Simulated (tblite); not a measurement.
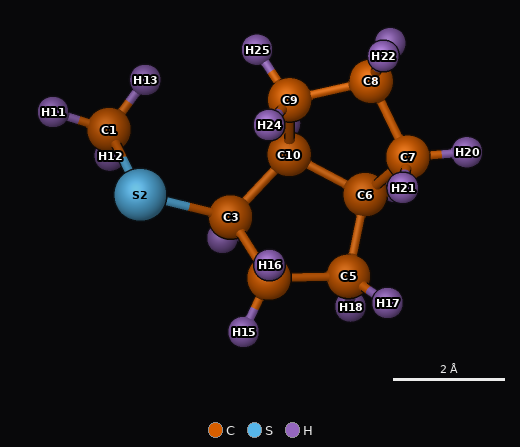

**Figure 1.** The structure as given in the input (ball-and-stick view, seen at a tilt; atoms are numbered from 1 in the order of the input). Bond lengths as drawn: C–C 1.52 to 1.55 Å, C–H 1.08 to 1.11 Å and C–S 1.82 Å.

**C$_{9}$H$_{16}$S: geometry relaxation (part 1 of 2)**

- system: C$_{9}$H$_{16}$S, SMILES CS[C@@H]1CC[C@@H]2CCC[C@@H]21
- method: GFN2-xTB geometry optimisation, gas phase (tblite 0.8.0)

### Output
```
step      E/eV     max force
  0    -835.45139    0.931
  1    -835.48785    0.326
  2    -835.49751    0.221
  3    -835.50451    0.158
  4    -835.50835    0.175
  5    -835.51172    0.179
  6    -835.51407    0.143
  7    -835.51608    0.097
  8    -835.51786    0.110
  9    -835.51952    0.107
 10    -835.52095    0.091
 11    -835.52225    0.089
 12    -835.52359    0.095
 13    -835.52502    0.087
 14    -835.52629    0.066
 15    -835.52719    0.068
 16    -835.52778    0.068
 17    -835.52819    0.052
 18    -835.52849    0.040
 19    -835.52849    0.040
 20    -835.52862    0.037
 21    -835.52885    0.027
 22    -835.52893    0.027
 23    -835.52913    0.022
 24    -835.52925    0.023
 25    -835.52936    0.025
 26    -835.52946    0.028
 27    -835.52957    0.019
 28    -835.52968    0.019
 29    -835.52980    0.028
 30    -835.52993    0.042
 31    -835.53007    0.041
 32    -835.53023    0.040
 33    -835.53042    0.046
 34    -835.53063    0.044
 35    -835.53089    0.052
 36    -835.53119    0.050
 37    -835.53151    0.041
 38    -835.53180    0.040
 39    -835.53204    0.034
 40    -835.53221    0.036
 41    -835.53233    0.024
 42    -835.53243    0.022
 43    -835.53254    0.025
 44    -835.53270    0.031
 45    -835.53289    0.027
 46    -835.53306    0.027
 47    -835.53319    0.025
 48    -835.53332    0.023
 49    -835.53345    0.024
 50    -835.53360    0.024
 51    -835.53372    0.019
 52    -835.53381    0.017
 53    -835.53388    0.015
 54    -835.53394    0.017
 55    -835.53401    0.017
 56    -835.53408    0.019
 57    -835.53416    0.020
 58    -835.53425    0.018
 59    -835.53433    0.023
 60    -835.53442    0.020
 61    -835.53449    0.021
 62    -835.53455    0.018
 63    -835.53462    0.020
 64    -835.53470    0.021
 65    -835.53478    0.026
 66    -835.53486    0.023
 67    -835.53493    0.016
 68    -835.53500    0.016
 69    -835.53506    0.016
 70    -835.53511    0.015
 71    -835.53516    0.014
 72    -835.53522    0.016
 73    -835.53528    0.014
 74    -835.53532    0.012
 75    -835.53534    0.009
 76    -835.53536    0.008
 77    -835.53537    0.006
 78    -835.53538    0.006
 79    -835.53539    0.006
 80    -835.53540    0.005
 81    -835.53541    0.007
 82    -835.53542    0.007
 83    -835.53543    0.005
 84    -835.53544    0.006
 85    -835.53545    0.008
 86    -835.53546    0.007
 87    -835.53547    0.006
 88    -835.53548    0.006
 89    -835.53548    0.005
 90    -835.53549    0.007
 91    -835.53550    0.007
 92    -835.53551    0.006
 93    -835.53551    0.005
 94    -835.53552    0.004
 95    -835.53553    0.007
 96    -835.53553    0.008
 97    -835.53554    0.007
 98    -835.53555    0.005
 99    -835.53555    0.005
100    -835.53556    0.004
101    -835.53556    0.004
```

### Trajectory as extended XYZ (Å, eV, eV/Å), 12 frames, from step=0 to step=101
```
26
Properties=species:S:1:pos:R:3:forces:R:3 step=0 energy=-835.45139
C     3.3977    0.1532    0.5681   -0.3240   0.1380   0.5930
S     2.4727    0.2593   -1.0006    0.1460   0.0630   0.4110
C     1.0178   -0.7192   -0.5271   -0.8300   0.1860  -0.3780
C     0.0744   -0.9113   -1.7335   -0.0690  -0.4470   0.5250
C    -1.1916   -1.4727   -1.0685    0.1080  -0.3710  -0.4320
C    -1.3195   -0.7155    0.2453   -0.0690  -0.0580   0.2330
C    -2.2723    0.4812    0.1913   -0.3250   0.0320   0.3800
C    -1.5581    1.5670    0.9934   -0.2680   0.1270   0.1280
C    -0.1124    1.3911    0.5566    0.2300   0.3040   0.0800
C     0.0824   -0.1269    0.5507    0.2800  -0.1350   0.1310
H     4.3496    0.6576    0.4504   -0.0130   0.0220  -0.1680
H     3.5706   -0.8905    0.8385   -0.0700   0.1220  -0.1460
H     2.8332    0.6522    1.3824    0.2490  -0.2760  -0.5590
H     1.3593   -1.7047   -0.2037    0.1480   0.0270   0.0400
H     0.4804   -1.6082   -2.4609    0.1020   0.0600  -0.1150
H    -0.1532    0.0283   -2.2205    0.1330   0.2250  -0.0270
H    -2.0670   -1.3654   -1.7181    0.1070   0.0180   0.1800
H    -1.0551   -2.5458   -0.8717   -0.0100   0.2100  -0.0680
H    -1.6234   -1.3957    1.0537   -0.0010   0.1380  -0.1670
H    -3.2467    0.2359    0.6254    0.0740   0.0240  -0.1200
H    -2.4357    0.8230   -0.8316    0.1070  -0.0630   0.0050
H    -1.9533    2.5631    0.7692    0.1090  -0.1200   0.0880
H    -1.6609    1.3885    2.0780    0.0250   0.0140  -0.3930
H     0.0074    1.8222   -0.4429    0.1330  -0.1850   0.1020
H     0.5743    1.9033    1.2415   -0.0230  -0.1210  -0.2140
H     0.4085   -0.4477    1.5481    0.0510   0.0650  -0.1080
26
Properties=species:S:1:pos:R:3:forces:R:3 step=9 energy=-835.51952
C     3.3841    0.1519    0.5853   -0.0030   0.0240  -0.0390
S     2.4458    0.2969   -0.9661    0.0110   0.0140   0.0850
C     0.9896   -0.7105   -0.5288   -0.0260  -0.0340  -0.0020
C     0.0703   -0.9211   -1.7258   -0.0630   0.0090  -0.0180
C    -1.1941   -1.4835   -1.0751   -0.0050   0.0200   0.0370
C    -1.3278   -0.7227    0.2561    0.0250   0.0160  -0.0070
C    -2.2830    0.4806    0.2034    0.0420  -0.0050  -0.0170
C    -1.5611    1.5746    0.9870    0.0300  -0.0250  -0.0350
C    -0.1072    1.3901    0.5553   -0.0130  -0.0260   0.0010
C     0.0774   -0.1330    0.5602   -0.0030  -0.0060   0.0160
H     4.3309    0.6565    0.4184   -0.0260  -0.0120   0.0170
H     3.5600   -0.8950    0.8276   -0.0550   0.0640  -0.0660
H     2.8340    0.6458    1.3813    0.0370  -0.0290   0.0090
H     1.3772   -1.6792   -0.1959    0.0350   0.0130  -0.0130
H     0.5026   -1.5895   -2.4706   -0.0170   0.0190   0.0460
H    -0.1298    0.0378   -2.2067   -0.0200  -0.0110   0.0280
H    -2.0784   -1.3650   -1.7012    0.0420   0.0110   0.0040
H    -1.0597   -2.5497   -0.8814    0.0070   0.0110  -0.0130
H    -1.6390   -1.4026    1.0529    0.0000   0.0110  -0.0240
H    -3.2626    0.2400    0.6172    0.0280   0.0300  -0.0150
H    -2.4176    0.8048   -0.8300    0.0030  -0.0090   0.0130
H    -1.9442    2.5730    0.7749    0.0230  -0.0400  -0.0190
H    -1.6585    1.3885    2.0598    0.0240   0.0220  -0.0390
H     0.0452    1.7845   -0.4507   -0.0360  -0.0230   0.0090
H     0.5919    1.8956    1.2219   -0.0090  -0.0170  -0.0060
H     0.4331   -0.4460    1.5441   -0.0320  -0.0260   0.0470
26
Properties=species:S:1:pos:R:3:forces:R:3 step=18 energy=-835.52849
C     3.3739    0.1646    0.5831    0.0010   0.0000  -0.0300
S     2.4146    0.3446   -0.9473    0.0050   0.0070   0.0220
C     0.9884   -0.7097   -0.5182    0.0080  -0.0030  -0.0120
C     0.0659   -0.9147   -1.7137   -0.0190  -0.0030  -0.0120
C    -1.1954   -1.4848   -1.0695   -0.0100   0.0070   0.0350
C    -1.3311   -0.7301    0.2626    0.0030   0.0100   0.0080
C    -2.2757    0.4800    0.1972    0.0080  -0.0090   0.0000
C    -1.5503    1.5732    0.9756   -0.0020  -0.0050  -0.0050
C    -0.0997    1.3740    0.5537   -0.0090  -0.0140   0.0040
C     0.0746   -0.1491    0.5764   -0.0060  -0.0040  -0.0090
H     4.3244    0.6590    0.4119    0.0020  -0.0100   0.0210
H     3.5309   -0.8916    0.7863    0.0150   0.0180   0.0000
H     2.8488    0.6401    1.4066    0.0090  -0.0080  -0.0120
H     1.4033   -1.6725   -0.2033    0.0080   0.0080  -0.0030
H     0.4995   -1.5774   -2.4606    0.0020   0.0100  -0.0110
H    -0.1407    0.0468   -2.1854    0.0020  -0.0030   0.0050
H    -2.0771   -1.3574   -1.6965    0.0180  -0.0240  -0.0040
H    -1.0588   -2.5519   -0.8857   -0.0090  -0.0030   0.0020
H    -1.6534   -1.4090    1.0551   -0.0080   0.0060  -0.0070
H    -3.2589    0.2549    0.6090    0.0000   0.0020  -0.0140
H    -2.4025    0.7956   -0.8398   -0.0010   0.0050   0.0190
H    -1.9256    2.5703    0.7503    0.0100   0.0020   0.0020
H    -1.6477    1.3958    2.0484   -0.0300   0.0260   0.0030
H     0.0484    1.7500   -0.4596    0.0120  -0.0020   0.0140
H     0.6025    1.8847    1.2120   -0.0010  -0.0060  -0.0080
H     0.4204   -0.4630    1.5646   -0.0070  -0.0090  -0.0090
26
Properties=species:S:1:pos:R:3:forces:R:3 step=27 energy=-835.52957
C     3.3779    0.1650    0.5805   -0.0020   0.0000  -0.0030
S     2.4146    0.3501   -0.9471    0.0050  -0.0040   0.0160
C     0.9892   -0.7086   -0.5202   -0.0070  -0.0040  -0.0040
C     0.0644   -0.9153   -1.7142   -0.0150  -0.0010   0.0010
C    -1.1956   -1.4882   -1.0677   -0.0050   0.0050   0.0180
C    -1.3332   -0.7303    0.2624    0.0060   0.0100   0.0070
C    -2.2765    0.4810    0.1972    0.0070   0.0020  -0.0040
C    -1.5520    1.5751    0.9766   -0.0020  -0.0030  -0.0100
C    -0.1004    1.3713    0.5580   -0.0030  -0.0070   0.0090
C     0.0733   -0.1519    0.5761    0.0060   0.0000   0.0000
H     4.3297    0.6596    0.4165   -0.0140   0.0030  -0.0090
H     3.5383   -0.8908    0.7828   -0.0030   0.0100  -0.0110
H     2.8508    0.6376    1.4043    0.0110  -0.0110   0.0000
H     1.4089   -1.6697   -0.2069   -0.0010   0.0040  -0.0010
H     0.4967   -1.5740   -2.4656    0.0030   0.0020   0.0070
H    -0.1450    0.0470   -2.1828   -0.0070   0.0000   0.0030
H    -2.0757   -1.3671   -1.6982    0.0070  -0.0060   0.0070
H    -1.0592   -2.5548   -0.8793    0.0130   0.0090  -0.0060
H    -1.6577   -1.4069    1.0560   -0.0020   0.0030  -0.0120
H    -3.2613    0.2546    0.6050    0.0100   0.0100  -0.0060
H    -2.4011    0.7993   -0.8388   -0.0010  -0.0030  -0.0010
H    -1.9209    2.5734    0.7448    0.0000  -0.0060  -0.0110
H    -1.6606    1.4078    2.0504    0.0080   0.0000  -0.0150
H     0.0512    1.7484   -0.4546   -0.0030  -0.0020   0.0170
H     0.6036    1.8803    1.2155   -0.0080  -0.0080   0.0100
H     0.4194   -0.4703    1.5626   -0.0050  -0.0030   0.0000
26
Properties=species:S:1:pos:R:3:forces:R:3 step=36 energy=-835.53119
C     3.3820    0.1652    0.5719    0.0150   0.0000   0.0110
S     2.4040    0.3642   -0.9452    0.0210  -0.0020   0.0450
C     0.9864   -0.7041   -0.5199   -0.0210  -0.0090  -0.0050
C     0.0578   -0.9089   -1.7113   -0.0240  -0.0160  -0.0040
C    -1.1924   -1.4950   -1.0602   -0.0210  -0.0090   0.0140
C    -1.3374   -0.7307    0.2637    0.0010   0.0100   0.0120
C    -2.2739    0.4849    0.1862   -0.0090   0.0010   0.0000
C    -1.5535    1.5798    0.9676   -0.0150  -0.0010  -0.0090
C    -0.0970    1.3641    0.5755   -0.0070   0.0060   0.0100
C     0.0703   -0.1597    0.5834    0.0040   0.0100   0.0010
H     4.3268    0.6714    0.4042   -0.0030   0.0000  -0.0110
H     3.5559   -0.8916    0.7589   -0.0090   0.0110  -0.0260
H     2.8650    0.6200    1.4124   -0.0140  -0.0060  -0.0310
H     1.4131   -1.6651   -0.2158   -0.0050   0.0070   0.0000
H     0.4902   -1.5629   -2.4661    0.0110   0.0110  -0.0140
H    -0.1663    0.0526   -2.1749    0.0220   0.0000   0.0090
H    -2.0760   -1.3933   -1.6882   -0.0040  -0.0010  -0.0090
H    -1.0370   -2.5573   -0.8636    0.0030  -0.0080  -0.0020
H    -1.6733   -1.4018    1.0570    0.0060   0.0020   0.0010
H    -3.2616    0.2663    0.5899   -0.0100  -0.0090  -0.0070
H    -2.3938    0.8006   -0.8512    0.0180  -0.0120  -0.0040
H    -1.9110    2.5767    0.7137    0.0000   0.0050   0.0160
H    -1.6822    1.4277    2.0414    0.0010  -0.0070  -0.0180
H     0.0704    1.7479   -0.4321    0.0300  -0.0030   0.0200
H     0.5970    1.8634    1.2504    0.0070   0.0040  -0.0050
H     0.4155   -0.4919    1.5655    0.0010   0.0160   0.0040
26
Properties=species:S:1:pos:R:3:forces:R:3 step=45 energy=-835.53289
C     3.3886    0.1643    0.5589    0.0010  -0.0020  -0.0040
S     2.3911    0.3770   -0.9428    0.0230  -0.0030   0.0110
C     0.9809   -0.7005   -0.5158   -0.0100  -0.0080  -0.0110
C     0.0496   -0.9040   -1.7055   -0.0200  -0.0070  -0.0040
C    -1.1921   -1.5037   -1.0506   -0.0070  -0.0130   0.0130
C    -1.3422   -0.7313    0.2681    0.0130   0.0090   0.0100
C    -2.2715    0.4877    0.1705   -0.0020   0.0030  -0.0050
C    -1.5579    1.5856    0.9547   -0.0090  -0.0140   0.0040
C    -0.0938    1.3608    0.5964   -0.0050   0.0100  -0.0030
C     0.0657   -0.1640    0.5929    0.0210   0.0130   0.0010
H     4.3251    0.6857    0.3893   -0.0140  -0.0070  -0.0010
H     3.5756   -0.8944    0.7208    0.0010   0.0180  -0.0010
H     2.8719    0.5979    1.4108    0.0030  -0.0150  -0.0220
H     1.4122   -1.6613   -0.2187    0.0050   0.0050   0.0090
H     0.4845   -1.5457   -2.4697    0.0050  -0.0040   0.0050
H    -0.1812    0.0605   -2.1589    0.0000   0.0080   0.0030
H    -2.0795   -1.4228   -1.6768    0.0080   0.0230  -0.0030
H    -1.0199   -2.5619   -0.8472    0.0080  -0.0170   0.0060
H    -1.6852   -1.3947    1.0648   -0.0050   0.0020  -0.0040
H    -3.2658    0.2744    0.5613   -0.0030   0.0040  -0.0060
H    -2.3745    0.7919   -0.8718    0.0110   0.0150  -0.0060
H    -1.9051    2.5844    0.6913    0.0040  -0.0210   0.0040
H    -1.7062    1.4393    2.0263   -0.0100  -0.0010   0.0010
H     0.1091    1.7518   -0.4011   -0.0060   0.0140  -0.0050
H     0.5872    1.8480    1.2936   -0.0070   0.0010   0.0010
H     0.4122   -0.5023    1.5722   -0.0020  -0.0110   0.0060
```

The GFN2-xTB geometry optimisation behind this (26 atoms in its input) took 1 s of wall time on one thread of Arm Neoverse V1. The host was shared with other jobs, which can slow a run.
